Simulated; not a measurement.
# Calculations on Cs$_{7}$CrSn$_{8}$I$_{24}$

### Relaxation

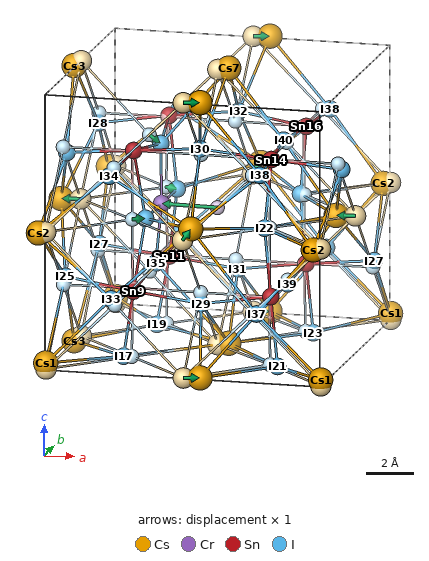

A relaxation of a defect cell of composition Cs$_{7}$CrSn$_{8}$I$_{24}$ (cell charge +1). The starting structure is drawn faded, the final one solid; green arrows show the displacements, at their true length.

A ball-and-stick model of the cell of the calculation (origin shifted), seen slightly off an axis.

Level of theory: DFT, PBEsol, PAW, plane waves. Settings: plane-wave cutoff 420 eV; k-point mesh 1 × 1 × 1; mesh shifted by (0.25, 0.25, 0.25); collinear spin; atoms relaxed in a fixed cell; force threshold 0.03 eV/Å; at most 80 steps.

Which element moves most?

Answer. Chromium: up to 2.50 Å, against 0.87 Å for caesium.

Describe the change and its energy.

Answer. The energy falls by 3.545 eV per cell of the calculation in 25 geometry steps. Largest force component: 0.15 eV/Å at the start, 0.016 eV/Å at the end. The largest move is that of the Cr atom, 2.50 Å along −a. By element the largest moves are Cr 2.50 Å, Cs 0.87 Å, I 0.69 Å, Sn 0.16 Å. The cell doesn't change. Among the contacts that change: Cr–I 4.333 → 2.682 Å, Cr–I 4.296 → 2.686 Å, Cs–I 4.358 → 5.363 Å, Cs–I 4.406 → 5.400 Å. New near contacts form, among them: Cr–I (4.30 → 2.69 Å), Cr–I (4.32 → 2.68 Å), Cr–I (4.33 → 2.68 Å), Cr–I (4.33 → 2.69 Å). Bond angles that change, for instance: Cs–I–Sn 91.2° → 114.6°, Cs–I–Sn 90.8° → 113.1°, Sn–I–Sn 179.3° → 157.5°.

Limits of the set-up: the cell is charged, on a uniform background, and energies carry no finite-size correction.

### Relaxation

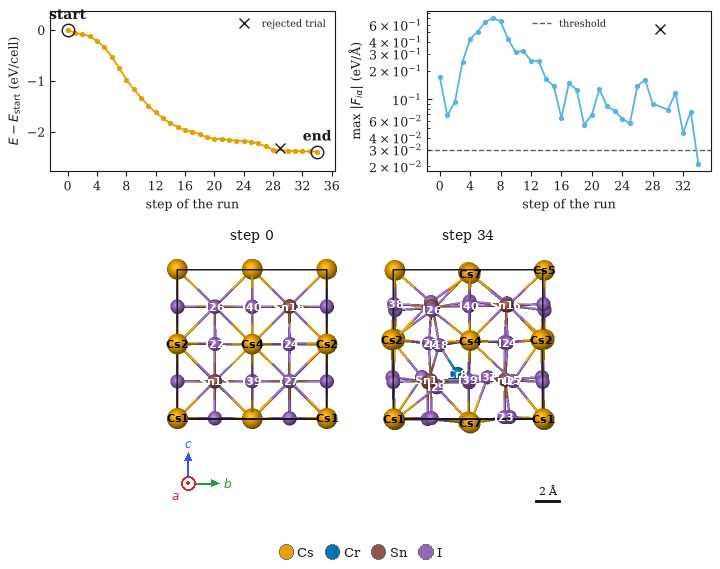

First and last geometry of a relaxation of a defect cell of composition Cs₇CrSn₈I₂₄, with the history of the run. The picture is a ball-and-stick view of the cell of the calculation (origin shifted), seen along the a axis.

Level of theory: DFT, PBEsol, PAW, plane waves. Settings: plane-wave cutoff 420 eV; k-point mesh 1 × 1 × 1; mesh shifted by (0.25, 0.25, 0.25); collinear spin; atoms relaxed in a fixed cell; force threshold 0.03 eV/Å; at most 80 steps.

Read the history and describe the run.

Answer. It converged. The largest move is that of the Cr atom, 3.04 Å along [−2 −1 −3]. By element the largest moves are Cr 3.04 Å, I 1.55 Å, Cs 0.51 Å, Sn 0.26 Å. The lattice vectors keep their values. Near-neighbour distances that change, for instance: Cr–I 4.330 → 2.717 Å, Cr–I 4.296 → 2.707 Å, Cr–I 4.348 → 2.809 Å, Cs–I 4.340 → 5.851 Å. New near contacts form, among them: Cr–I (4.30 → 2.71 Å), Cr–I (4.32 → 2.92 Å), Cr–I (4.33 → 2.72 Å), Cr–I (4.35 → 2.81 Å). Near contacts open, among them: Cs–I (4.34 → 5.85 Å). Among the angles between lasting bonds that change: Sn–I–Sn 178.9° → 144.9°, Sn–I–Sn 179.3° → 147.0°, Sn–I–Sn 179.5° → 152.3°. Over 33 accepted moves (34 points after the start) the energy falls by 2.384 eV per cell of the calculation. Largest force component: 0.17 eV/Å at the start, 0.021 eV/Å at the end. The line search rejected the trial step at point 29 of the run, counted from 0.

### Defect

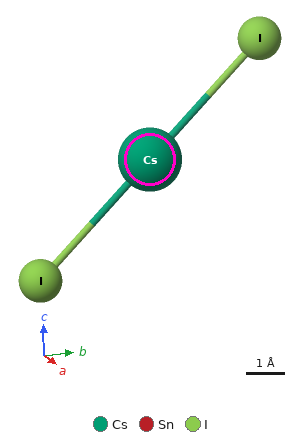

Perfect CsSnI₃. The picture is a ball-and-stick view of the atoms within 4.6 Å of one point, in a slice 3.4 Å thick across the line of sight, seen slightly off an axis.

All numbers below come from DFT, PBEsol, PAW, plane waves. Settings: plane-wave cutoff 420 eV; k-point mesh 1 × 1 × 1; mesh shifted by (0.25, 0.25, 0.25); collinear spin. Fermi-Dirac smearing of 0.01 eV. A uniform background neutralises the charged cell. The axes drawn are those of the host's conventional cell.

A caesium atom is replaced by chromium at the ringed place, in charge state +2. The supercell has 40 sites, and the atoms are relaxed at the host's cell.

Predict the relaxed surroundings of the defect.

The Cr atom ends with 4 I at 2.67 Å. Of the host's atoms, a caesium atom moves furthest from its site, by 0.92 Å. The Cr atom itself moves about 2.66 Å from where it was put, the exact value depending on how a shift of the host is counted. The cell's net moment is 3.02 μB.

The relaxed defect, seen from the same direction:

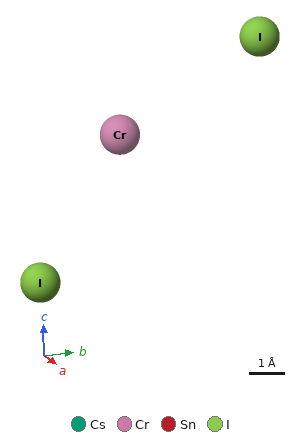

Limits of the set-up: the cell is charged, on a uniform background, and energies carry no finite-size correction.

### Defect

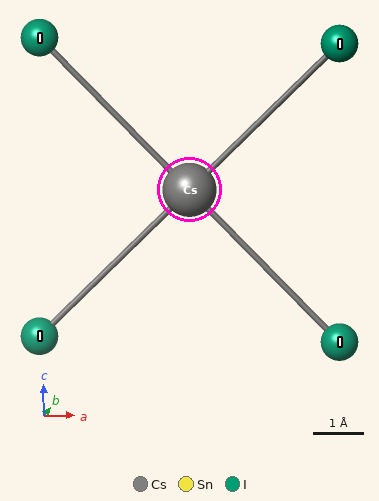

Perfect CsSnI₃. The picture is a ball-and-stick view of the atoms within 5.4 Å of one point, in a slice 3.4 Å thick across the line of sight, seen from a free direction.

Level of theory: DFT, PBEsol, PAW, plane waves. (plane-wave cutoff 420 eV; k-point mesh 1 × 1 × 1; mesh shifted by (0.25, 0.25, 0.25); collinear spin) Fermi-Dirac smearing of 0.01 eV. The axes drawn are those of the host's conventional cell.

A caesium atom is replaced by chromium at the ringed place, in charge state 0. The supercell has 40 sites, and the atoms are relaxed at the host's cell.

How do the neighbours respond?

Answer. The Cr atom ends with 4 I at 2.71 to 2.93 Å, 1 Sn at 2.90 Å. Of the host's atoms, an iodine atom moves furthest from its site, by 1.61 Å. The Cr atom itself moves about 3.16 Å from where it was put, the exact value depending on how a shift of the host is counted. The cell's net moment is 5.00 μB.

The relaxed defect, seen from the same direction:

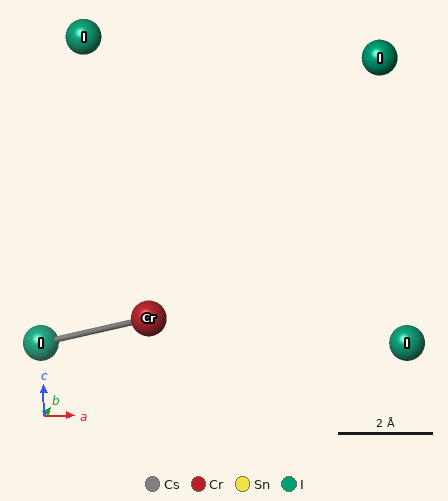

Timing: 4 timed runs behind this (inputs of 40 atoms) took 33 to 51 s of wall time each, on one NVIDIA GB200 GPU, with 8 threads of Arm Neoverse V2. Launch command: `dft run in.yaml --threads 8 --pin off --max-ram 118750MiB --runs-dir r --events-out ev --progress --plain --backend cuda --devices 0, --max-vram 170GiB`. The machines were shared, and the program was a development build.
